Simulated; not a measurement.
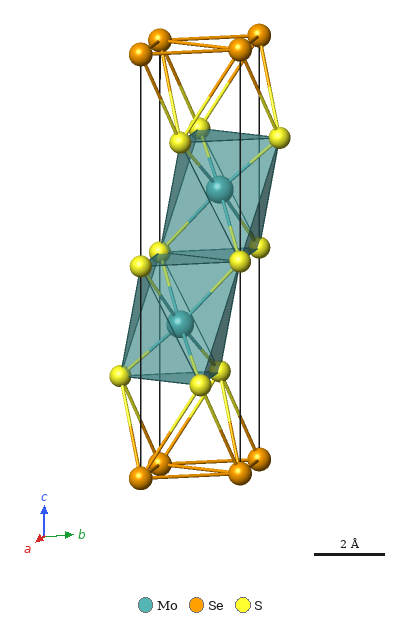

*The structure as given in the input (polyhedral view of the cell of the calculation, seen slightly off an axis; polyhedra are completed across the faces of the cell). An atom can appear more than once, as a periodic image.*

**Mo₂SeS₃: geometry relaxation (part 1 of 2)**

Mo₂SeS₃ (6 atoms in the cell), computed with DFT, r2SCAN+rVV10, plane waves, PAW, no spin polarisation.

The structure was built on a prototype by a generator; it need not be a known phase. The geometry comes from this level: PBEsol.

Log:
```
Engine: dft, x86_64-unknown-linux-gnu
Pseudopotentials: kind: paw
Pseudopotential: Mo, paw, valence charge 14, recommended cutoff 500 eV (meta_gga), Mo.paw
Pseudopotential: Se, paw, valence charge 16, recommended cutoff 500 eV (meta_gga), Se.paw
Pseudopotential: S, paw, valence charge 6, recommended cutoff 500 eV (meta_gga), S.paw
Functional definition: r2SCAN+rVV10
  parameter k0 = 0.174
  parameter k1 = 0.065
  parameter a1 = 4.9479
  exchange = r2scan_x(k0 = k0, k1 = k1, a1 = a1)
  correlation = r2scan_c + rvv10(11.95, 0.0093)
Crystal: 6 atoms, lattice volume = 99.047 Å³
Basis set: ecut = 500 eV, 2541 PW (Γ), exchange–correlation on 100×100×432 points (64 copies of the dense FFT grid, shifted against one another)
Bands: 38, of which v1, the nominal top of the filled ones, is band 31 counted from 1 (30 counted from 0)
Symmetry: 12 space group operations
Space group: P-3m1 (ITA 164), of the structure as read, at distance tolerance 4.6e-5 Å
k-points: 38 of 288
Non-local potential: Mo, projectors of the file, l = 0: 3, l = 1: 2, l = 2: 2, l = 3: 1
Non-local potential: Se, projectors of the file, l = 0: 2, l = 1: 2, l = 2: 3, l = 3: 1
Non-local potential: S, projectors of the file, l = 0: 2, l = 1: 2, l = 2: 2
PAW form: soft (Blöchl's): semilocal exchange-correlation on the pseudo side does not see the compensation charge
rVV10 density: all electrons in the spheres
PAW frozen core: Mo, regenerated for the run's functional (the file was generated under x = pbe(κ = 0.804, μ = 0.2195149727645171), c = pbe(β = 0.06672455060314922))
PAW frozen core: Se, regenerated for the run's functional (the file was generated under x = pbe(κ = 0.804, μ = 0.2195149727645171), c = pbe(β = 0.06672455060314922))
PAW frozen core: S, regenerated for the run's functional (the file was generated under x = pbe(κ = 0.804, μ = 0.2195149727645171), c = pbe(β = 0.06672455060314922))
PAW one-centre angular grid: Mo, 590 points (default); XC on 160 Gauss nodes
PAW one-centre angular grid: Se, 590 points (default); XC on 160 Gauss nodes
PAW one-centre angular grid: S, 302 points (default); XC on 160 Gauss nodes
Initial density: superposition of atomic densities (neutral atoms: chi_scale 0, normalization atom), corrected by the library's trained network
Initial wavefunctions: pseudopotential atomic-orbital guess
Functional: x = r2scan, c = r2scan + rvv10(b = 11.95, C = 0.0093); τ floored in thin density (d = 2e-4 eV/Å³)
SCF iter   1: F=—  HF=-18126.621529 eV  |F-HF|=—  |Δ(HF+E_count)|=         —  Δρ=1.05e-2  dr2=2.22e-1  dr2_τ=7.89e-2  ethr=1.77e-3  ⟨swp⟩=6.9  Hψ=5952  notcnv=0
preconditioner: auto → Kerker (q_TF=auto, 2.523 Å⁻¹)  [metal: Δε(μ)=0.012 eV  Ē_g=8.138 eV  σ=0.030 eV  W_gap=0.10  n_scr=26 (ndim 8)  ℏωp=22.4 eV  f_vac=0.000  D(μ)=2.90/eV (n_scr^D=8)]
SCF iter   2: F=—  HF=-18126.675762 eV  |F-HF|=—  |Δ(HF+E_count)|=   5.42e-2  Δρ=5.62e-3  dr2=1.28e-1  dr2_τ=1.48e-3  ethr=3.58e-4  ⟨swp⟩=2.3  Hψ=2492  notcnv=0  defer=41
SCF iter   3: F=—  HF=-18126.668988 eV  |F-HF|=—  |Δ(HF+E_count)|=   6.77e-3  Δρ=2.07e-3  dr2=1.14e-2  dr2_τ=7.36e-4  ethr=2.07e-4  ⟨swp⟩=2.0  Hψ=1610  notcnv=0  defer=41
SCF iter   4: F=—  HF=-18126.668309 eV  |F-HF|=—  |Δ(HF+E_count)|=   6.79e-4  Δρ=7.78e-4  dr2=3.62e-3  dr2_τ=5.89e-5  ethr=1.84e-5  ⟨swp⟩=2.1  Hψ=2125  notcnv=0  defer=41
SCF iter   5: F=—  HF=-18126.668318 eV  |F-HF|=—  |Δ(HF+E_count)|=   9.13e-6  Δρ=2.46e-4  dr2=3.01e-4  dr2_τ=3.94e-6  ethr=5.84e-6  ⟨swp⟩=1.4  Hψ=1783  notcnv=0  defer=41
SCF iter   6: F=—  HF=-18126.668314 eV  |F-HF|=—  |Δ(HF+E_count)|=   3.96e-6  Δρ=1.13e-4  dr2=7.94e-5  dr2_τ=8.08e-7  ethr=4.85e-7  ⟨swp⟩=2.0  Hψ=2481  notcnv=0  defer=41
SCF iter   7: F=—  HF=-18126.668315 eV  |F-HF|=—  |Δ(HF+E_count)|=   1.44e-6  Δρ=4.98e-5  dr2=1.54e-5  dr2_τ=6.62e-7  ethr=1.28e-7  ⟨swp⟩=2.0  Hψ=1598  notcnv=0  defer=41
SCF iter   8: F=—  HF=-18126.668315 eV  |F-HF|=—  |Δ(HF+E_count)|=   6.11e-7  Δρ=2.05e-5  dr2=1.52e-6  dr2_τ=3.94e-8  ethr=2.48e-8  ⟨swp⟩=2.2  Hψ=2244  notcnv=0  defer=41
SCF iter   9: F=—  HF=-18126.668315 eV  |F-HF|=—  |Δ(HF+E_count)|=   4.49e-8  Δρ=7.09e-6  dr2=1.44e-7  dr2_τ=5.17e-9  ethr=2.46e-9  ⟨swp⟩=2.1  Hψ=1901  notcnv=0  defer=41
SCF iter  10: F=-18126.668315 eV  HF=-18126.668315 eV  |F-HF|=9.42e-10  |Δ(HF+E_count)|=   6.57e-9  Δρ=1.82e-6  dr2=2.94e-9  dr2_τ=2.40e-10  ethr=1.61e-10  ⟨swp⟩=8.0  Hψ=8455  notcnv=0
SCF 1 converged in 10 iterations: F = -18126.668315 eV  dr2 = 2.94e-9
  greatest PAW one-centre occupation: 1.000 electrons in one spin orbital (limit 2), on the Se atom at site 2 (counted from 0), in its partial waves of l = 2
relax step   1: F+E_penalty+E_count = -18126.66831462 eV  Δ(F+E_penalty+E_count) = +0.000e0 eV  max|allowed force component| = 4.602e-2 eV/Å  Δτ_max = 0.0000 Å  P = +4.037 GPa  Ω = 99.047 Å³  (10 SCF iters, dr2 threshold 1.00e-7 eV, accepted)
Crystal: 6 atoms, lattice volume = 105.313 Å³
Basis set: ecut = 500 eV, 2697 PW (Γ), exchange–correlation on 100×100×432 points (64 copies of the dense FFT grid, shifted against one another)
rVV10 density: all electrons in the spheres
Initial density: handed on by an earlier stage of this run
Initial wavefunctions: those handed on with the density
SCF iter   1: F=—  HF=-18126.488105 eV  |F-HF|=—  |Δ(HF+E_count)|=         —  Δρ=1.59e-2  dr2=4.21e0  dr2_τ=4.37e-1  ethr=3.10e-3  ⟨swp⟩=8.4  Hψ=5590  notcnv=0
preconditioner: auto → Kerker (q_TF=auto, 2.498 Å⁻¹)  [metal: Δε(μ)=0.007 eV  Ē_g=7.822 eV  σ=0.030 eV  W_gap=0.05  n_scr=26 (ndim 8)  ℏωp=21.7 eV  f_vac=0.004  D(μ)=4.78/eV (n_scr^D=52)]
SCF iter   2: F=—  HF=-18126.715357 eV  |F-HF|=—  |Δ(HF+E_count)|=   2.27e-1  Δρ=7.95e-3  dr2=1.78e-1  dr2_τ=2.87e-2  ethr=3.10e-3  ⟨swp⟩=1.9  Hψ=1826  notcnv=0  defer=40
SCF iter   3: F=—  HF=-18126.707945 eV  |F-HF|=—  |Δ(HF+E_count)|=   7.41e-3  Δρ=3.62e-3  dr2=1.97e-1  dr2_τ=2.89e-3  ethr=2.87e-4  ⟨swp⟩=2.1  Hψ=2412  notcnv=0  defer=40
SCF iter   4: F=—  HF=-18126.699566 eV  |F-HF|=—  |Δ(HF+E_count)|=   8.38e-3  Δρ=1.87e-3  dr2=5.37e-2  dr2_τ=2.17e-4  ethr=2.87e-4  ⟨swp⟩=1.0  Hψ=1406  notcnv=0  defer=40
SCF iter   5: F=—  HF=-18126.696933 eV  |F-HF|=—  |Δ(HF+E_count)|=   2.63e-3  Δρ=1.20e-3  dr2=2.92e-3  dr2_τ=3.37e-5  ethr=8.66e-5  ⟨swp⟩=1.9  Hψ=1486  notcnv=0  defer=40
SCF iter   6: F=—  HF=-18126.696932 eV  |F-HF|=—  |Δ(HF+E_count)|=   8.50e-7  Δρ=4.18e-4  dr2=3.26e-4  dr2_τ=3.90e-5  ethr=4.70e-6  ⟨swp⟩=2.0  Hψ=2417  notcnv=0  defer=40
SCF iter   7: F=—  HF=-18126.696835 eV  |F-HF|=—  |Δ(HF+E_count)|=   9.79e-5  Δρ=1.74e-4  dr2=2.96e-5  dr2_τ=9.99e-7  ethr=5.25e-7  ⟨swp⟩=2.0  Hψ=2522  notcnv=0  defer=39
SCF iter   8: F=—  HF=-18126.696840 eV  |F-HF|=—  |Δ(HF+E_count)|=   5.22e-6  Δρ=3.43e-5  dr2=1.44e-6  dr2_τ=7.72e-8  ethr=4.78e-8  ⟨swp⟩=2.0  Hψ=2507  notcnv=0  defer=39
SCF iter   9: F=-18126.696839 eV  HF=-18126.696839 eV  |F-HF|=2.70e-8  |Δ(HF+E_count)|=   4.26e-7  Δρ=1.16e-5  dr2=1.64e-7  dr2_τ=5.18e-9  ethr=9.68e-10  ⟨swp⟩=9.1  Hψ=12046  notcnv=0
SCF 2 converged in 9 iterations: F = -18126.696839 eV  dr2 = 1.64e-7
[... from here on the iterations of each SCF are left out, up to the last one ...]
relax step   2: F+E_penalty+E_count = -18126.69683935 eV  Δ(F+E_penalty+E_count) = -2.852e-2 eV  max|allowed force component| = 7.030e-3 eV/Å  Δτ_max = 0.0813 Å  P = -1.777 GPa  Ω = 105.313 Å³  energy of the carried Pulay correction = -1.502e-3 eV  (9 SCF iters, dr2 threshold 6.00e-7 eV, accepted)
Crystal: 6 atoms, lattice volume = 103.408 Å³
Basis set: ecut = 500 eV, 2673 PW (Γ), exchange–correlation on 100×100×432 points (64 copies of the dense FFT grid, shifted against one another)
rVV10 density: all electrons in the spheres
preconditioner: auto → Kerker (q_TF=auto, 2.505 Å⁻¹)  [metal: Δε(μ)=0.040 eV  Ē_g=7.892 eV  σ=0.030 eV  W_gap=0.32  n_scr=28 (ndim 8)  ℏωp=21.9 eV  f_vac=0.001  D(μ)=3.47/eV (n_scr^D=26)]
SCF 3 converged in 8 iterations: F = -18126.717061 eV  dr2 = 3.54e-7
  Residual-converged pass: ⟨swp⟩=1.1  Hψ=1603  notcnv=0  max |occ|·‖R‖ = 7.1e-9 eV (tolerance 1.0e-8 eV)  dr2=3.54e-7  dr2_τ=1.04e-8  dr2_onsite=1.74e-8  max |Δocc| = 5.5e-12
relax step   3: F+E_penalty+E_count = -18126.71706130 eV  Δ(F+E_penalty+E_count) = -2.022e-2 eV  max|allowed force component| = 2.475e-2 eV/Å  Δτ_max = 0.0174 Å  P = -0.022 GPa  Ω = 103.408 Å³  energy of the carried Pulay correction = -1.056e-3 eV  (8 SCF iters, dr2 threshold 6.00e-7 eV, accepted)
Crystal: 6 atoms, lattice volume = 103.487 Å³
rVV10 density: all electrons in the spheres
preconditioner: auto → Kerker (q_TF=auto, 2.505 Å⁻¹)  [metal: Δε(μ)=0.023 eV  Ē_g=7.868 eV  σ=0.030 eV  W_gap=0.18  n_scr=28 (ndim 8)  ℏωp=21.9 eV  f_vac=0.001  D(μ)=3.89/eV (n_scr^D=40)]
SCF 4 converged in 6 iterations: F = -18126.715661 eV  dr2 = 3.40e-7
relax step   4: F+E_penalty+E_count = -18126.71566142 eV  Δ(F+E_penalty+E_count) = +1.400e-3 eV  max|allowed force component| = 1.801e-1 eV/Å  Δτ_max = 0.0075 Å  P = -0.606 GPa  Ω = 103.487 Å³  energy of the carried Pulay correction = -1.074e-3 eV  (6 SCF iters, dr2 threshold 4.62e-7 eV, rejected (line search))
Crystal: 6 atoms, lattice volume = 103.379 Å³
rVV10 density: all electrons in the spheres
preconditioner: auto → Kerker (q_TF=auto, 2.505 Å⁻¹)  [metal: Δε(μ)=0.029 eV  Ē_g=7.893 eV  σ=0.030 eV  W_gap=0.23  n_scr=28 (ndim 8)  ℏωp=21.9 eV  f_vac=0.001  D(μ)=3.81/eV (n_scr^D=40)]
SCF 5 converged in 10 iterations: F = -18126.717486 eV  dr2 = 1.34e-11
relax step   5: F+E_penalty+E_count = -18126.71748621 eV  Δ(F+E_penalty+E_count) = -4.249e-4 eV  max|allowed force component| = 7.569e-3 eV/Å  Δτ_max = 0.0009 Å  P = -0.019 GPa  Ω = 103.379 Å³  energy of the carried Pulay correction = -1.049e-3 eV  (10 SCF iters, accepted)
Crystal: 6 atoms, lattice volume = 103.579 Å³
rVV10 density: all electrons in the spheres
preconditioner: auto → Kerker (q_TF=auto, 2.505 Å⁻¹)  [metal: Δε(μ)=0.021 eV  Ē_g=7.886 eV  σ=0.030 eV  W_gap=0.17  n_scr=28 (ndim 8)  ℏωp=21.9 eV  f_vac=0.001  D(μ)=3.97/eV (n_scr^D=40)]
SCF 6 converged in 7 iterations: F = -18126.718301 eV  dr2 = 2.28e-7
  Residual-converged pass: ⟨swp⟩=1.1  Hψ=1600  notcnv=0  max |occ|·‖R‖ = 7.0e-9 eV (tolerance 1.0e-8 eV)  dr2=2.28e-7  dr2_τ=2.15e-9  dr2_onsite=7.77e-8  max |Δocc| = 1.8e-11
relax step   6: F+E_penalty+E_count = -18126.71830147 eV  Δ(F+E_penalty+E_count) = -8.153e-4 eV  max|allowed force component| = 4.718e-3 eV/Å  Δτ_max = 0.0090 Å  P = -0.017 GPa  Ω = 103.579 Å³  energy of the carried Pulay correction = -1.096e-3 eV  (7 SCF iters, dr2 threshold 2.51e-7 eV, accepted)
Crystal: 6 atoms, lattice volume = 103.716 Å³
Basis set: ecut = 500 eV, 2687 PW (Γ), exchange–correlation on 100×100×432 points (64 copies of the dense FFT grid, shifted against one another)
rVV10 density: all electrons in the spheres
preconditioner: auto → Kerker (q_TF=auto, 2.504 Å⁻¹)  [metal: Δε(μ)=0.027 eV  Ē_g=7.887 eV  σ=0.030 eV  W_gap=0.22  n_scr=28 (ndim 8)  ℏωp=21.9 eV  f_vac=0.002  D(μ)=4.14/eV (n_scr^D=40)]
SCF 7 converged in 8 iterations: F = -18126.718412 eV  dr2 = 1.25e-8
relax step   7: F+E_penalty+E_count = -18126.71841162 eV  Δ(F+E_penalty+E_count) = -1.101e-4 eV  max|allowed force component| = 1.009e-3 eV/Å  Δτ_max = 0.0064 Å  P = +0.002 GPa  Ω = 103.716 Å³  energy of the carried Pulay correction = -1.128e-3 eV  (8 SCF iters, dr2 threshold 1.31e-8 eV, accepted)
Basis set: ecut = 500 eV, 2687 PW (Γ), exchange–correlation on 108×108×432 points (64 copies of the dense FFT grid, shifted against one another)
rVV10 density: all electrons in the spheres
Initial wavefunctions: pseudopotential atomic-orbital guess (no wavefunctions were taken with the density)
iter 1 solved again at ethr=9.12e-7 eV; its pass at ethr=3.10e-3 eV (dr2=5.66e-4 eV) is discarded
SCF iter   1: F=—  HF=-18126.719553 eV  |F-HF|=—  |Δ(HF+E_count)|=         —  Δρ=1.01e-4  dr2=9.59e-7  dr2_τ=9.21e-6  ethr=9.12e-7  ⟨swp⟩=3.0  Hψ=9744  notcnv=0
eigensolver tolerance schedule: the retry pair's looser diagonalisation over-reported the residual by 588.85 of it (diagonalisation noise at 0.21 of the residual, at the tolerance the schedule requests for it); recorded, not acted on — ethr = c·dr2/N_el stays at c = 1.0e-1
preconditioner: auto → Kerker (q_TF=auto, 2.504 Å⁻¹)  [metal: Δε(μ)=0.029 eV  Ē_g=7.889 eV  σ=0.030 eV  W_gap=0.24  n_scr=28 (ndim 8)  ℏωp=21.9 eV  f_vac=0.001  D(μ)=4.18/eV (n_scr^D=40)]
SCF iter   2: F=—  HF=-18126.719578 eV  |F-HF|=—  |Δ(HF+E_count)|=   2.50e-5  Δρ=5.24e-5  dr2=2.60e-7  dr2_τ=6.33e-7  ethr=1.55e-9  ⟨swp⟩=2.1  Hψ=2637  notcnv=0
SCF iter   3: F=—  HF=-18126.719584 eV  |F-HF|=—  |Δ(HF+E_count)|=   5.86e-6  Δρ=3.80e-6  dr2=6.01e-9  dr2_τ=3.01e-9  ethr=4.19e-10  ⟨swp⟩=2.0  Hψ=2360  notcnv=0
SCF iter   4: F=—  HF=-18126.719584 eV  |F-HF|=—  |Δ(HF+E_count)|=   6.07e-9  Δρ=7.99e-7  dr2=2.92e-10  dr2_τ=1.87e-10  ethr=9.69e-12  ⟨swp⟩=2.0  Hψ=2584  notcnv=0
SCF iter   5: F=—  HF=-18126.719584 eV  |F-HF|=—  |Δ(HF+E_count)|=   1.54e-9  Δρ=2.49e-7  dr2=1.64e-10  dr2_τ=1.29e-11  ethr=1.00e-12  ⟨swp⟩=7.0  Hψ=6965  notcnv=0
SCF iter   6: F=-18126.719584 eV  HF=-18126.719584 eV  |F-HF|=7.28e-12  |Δ(HF+E_count)|=  9.82e-11  Δρ=9.68e-8  dr2=1.16e-11  dr2_τ=1.46e-12  ethr=1.00e-12  ⟨swp⟩=5.0  Hψ=6632  notcnv=0
SCF 8 converged in 6 iterations: F = -18126.719584 eV  dr2 = 1.16e-11
relax step   8: F+E_penalty+E_count = -18126.71958386 eV  Δ(F+E_penalty+E_count) = -1.172e-3 eV  max|allowed force component| = 1.012e-3 eV/Å  Δτ_max = 0.0000 Å  P = +0.005 GPa  Ω = 103.716 Å³  stress off target by 1.65e-2 GPa  SCF on the basis re-selected at this cell (its energy is not comparable with the rows above)  (6 SCF iters)
```

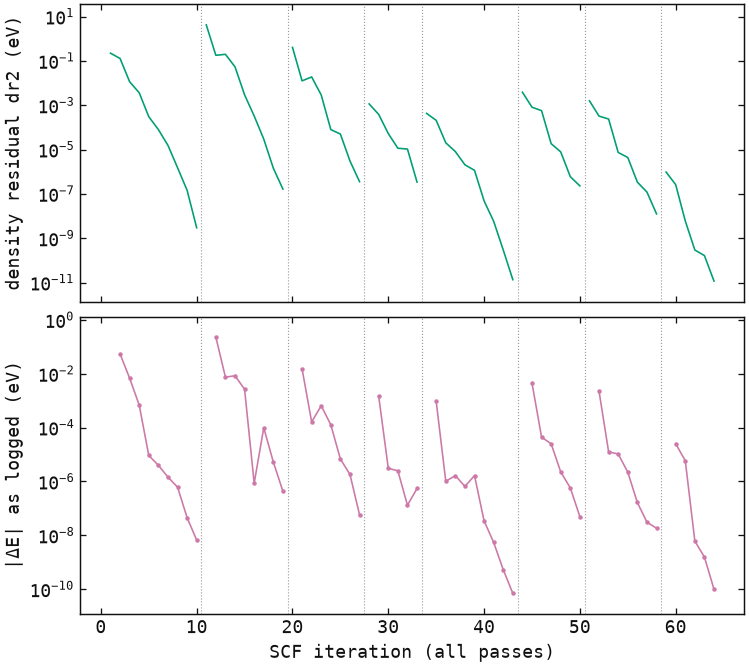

*Convergence of the self-consistent field: density residual dr2 and size of the energy change against the SCF iteration. The dotted lines part the SCF passes of the relaxation: geometry steps, rejected trials and re-solves on a re-selected basis.*

The 8 passes take 6 to 10 iterations each, 64 in all.

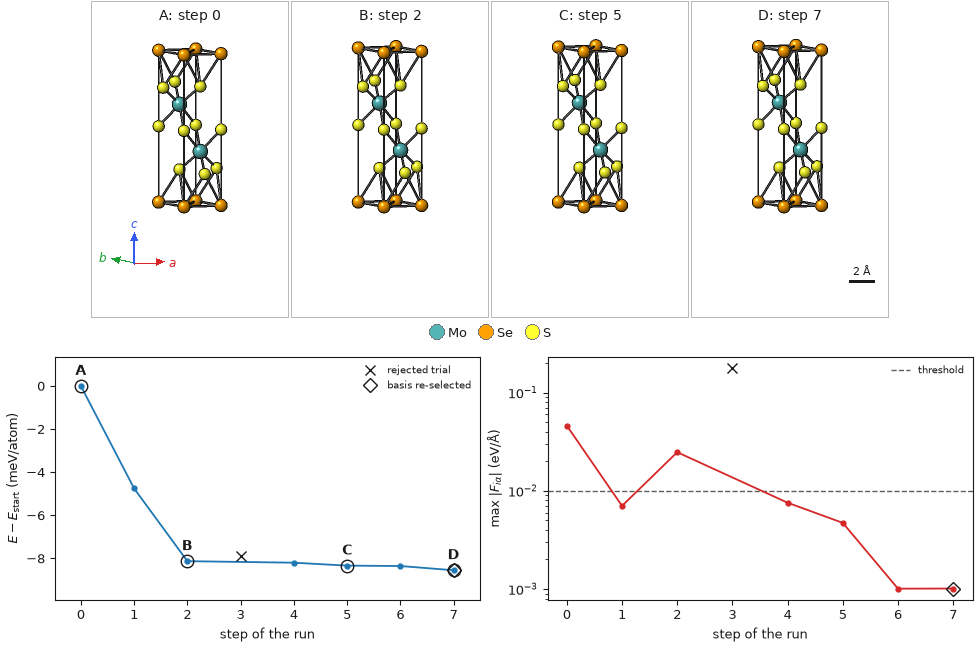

*Frames of the relaxation (ball-and-stick view of the cell of the calculation, with bonded neighbours outside it, seen at an oblique angle) above the curves, on which the letters mark them (the first geometry is step 0 here and step 1 in the log).*

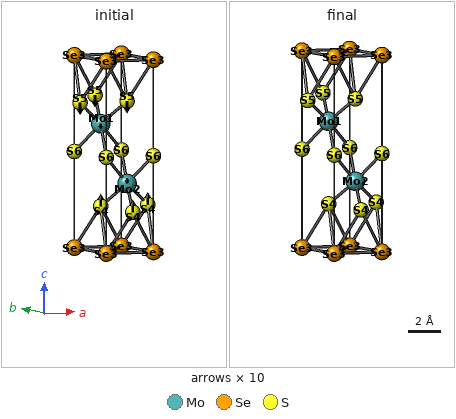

*Before (left) and after (right) the relaxation, at one scale (ball-and-stick view of the cell of the calculation, with bonded neighbours outside it, seen at an oblique angle). The black arrows give the displacements (without the part carried along by the change of the cell), magnified 10 times.*

The largest moves relative to the cell, 0.081 Å, are those of S4 and S5. By element the largest moves are S 0.081 Å, Mo 0.037 Å. Se stays in place. The drawn cell changes as follows: a = b 3.042 → 3.078 Å (+1.2 %), c 12.355 → 12.645 Å (+2.3 %); the volume changes by +4.7 %. Among the contacts that change: Se3–S4 3.266 → 3.400 Å, Se3–Se3 3.042 → 3.078 Å, Mo1–S6 2.567 → 2.585 Å, Mo1–S5 2.344 → 2.355 Å. The space group stays P-3m1 (No. 164). After 6 geometry steps the energy has fallen by 8.3 meV per atom. Largest force component: 0.046 eV/Å at the start, 0.001 eV/Å at the end. The pressure goes from 4.04 to 0.01 GPa. The line search rejected the trial step at point 3 (counted from 0) and went back. A last SCF at the same geometry on a re-selected plane-wave basis shifts the energy by −0.2 meV per atom. (Atoms are counted from 1 in the order of the input.)

```
basis re-selected at this cell: Δ(F+E_penalty+E_count) = -1.172e-3 eV, ΔP = +0.003 GPa vs the last step (what re-selecting the basis moved, of the pressure what is left beyond the Pulay correction that the steps carried, after the strain that the cell walked since its last selection, with what the two solves' SCF thresholds leave and, on support functions, any second-order correction that the steps lacked; it is no measure of the basis error at this ecutwfc). The dense FFT grid was sized anew with the basis: this SCF ran on 27×27×108 points, the steps before it on 25×25×108, so part of this shift can come from that change (see relax.cell in the input reference). This SCF's stress stands 1.65e-2 GPa from its target on what of the cell is left free (relax.cell.stress_tol is 5.00e-2 GPa) and its largest allowed force component is 1.01e-3 eV/Å (relax.f_tol is 1.00e-2 eV/Å): within both
SCF converged after 6 iterations
Free energy (F): -18126.719584 eV
Harris-Foulkes:  -18126.719584 eV  (|F-HF|=7.28e-12)
Internal energy: -18126.707327 eV  (E = F + TS)
E sigma→0 (E₀):  -18126.713456 eV
Entropy (-TS):   -0.012257 eV (-2.043 meV/atom)
Fermi energy:    12.241407 eV
--- Per-component energies (eV) ---
  E_band       = -627.038183
  E_kinetic    = 1322.668407
  E_local      = -5234.356161  (includes V_loc(G=0)·N_el)
  E_nonlocal   = -222.811827
  E_hartree    = 2228.065959
  E_xc         = -724.611871
  E_vxc        = -900.917632  (∫ρ·V_xc dr)
  E_paw        = -10189.341932  (= ΣΔE_a)
  E_vpaw       = -100.100473  (= ΣTr[D̂ρ^β])
  E_aug_tail   = -0.000204  (compensation charges beyond the density's cutoff)
  E_vtau       = 52.347773  (kinetic-family band-sum trace: ∫τ·v_τ [+ j·A + Jᵃ·Aᵃ] dr)
  E_ewald      = -5303.783220
  E_core_change = -2.536478  (= ΣΔE_core)
  E_smearing   = -0.012257  (= −TS)
  E_closure    = 0.000000  (closes the sum)
  Σ components = -18126.719584   (vs F -18126.719584, Δ=0.00e0)
--- Forces (eV/Å), atoms counted from 1 ---
  atom   1  Mo     0.00000000    -0.00000000     0.00013149
  atom   2  Mo    -0.00000000     0.00000000    -0.00013149
  atom   3  Se     0.00000000    -0.00000000     0.00000000
  atom   4  S      0.00000000     0.00000000     0.00101246
  atom   5  S     -0.00000000    -0.00000000    -0.00101246
  atom   6  S      0.00000000    -0.00000000     0.00000000
  max |Σ_I F_I| component: 5.78e-19 eV/Å
--- Stress (GPa, compression-positive) ---
       -0.000162       0.000000      -0.000000
        0.000000      -0.000162       0.000000
       -0.000000       0.000000       0.016544
  P = ⅓ Tr σ = 0.0054 GPa (0.054 kbar)
--- Band table (eV; the first three rows and the last of 38) ---
```

Timing: the r2SCAN+rVV10 relaxation behind this (6 atoms in its input) took 87 s of wall time on 2 threads of Intel Xeon Platinum 8488C (Sapphire Rapids), with a peak memory of 0.92 GiB. Command: `dft run input.yaml --threads 2 --pin off --max-ram 2211MiB --backend cpu --events-out ev --progress --plain --runs-dir out`. The host was shared, and the program was a development build.
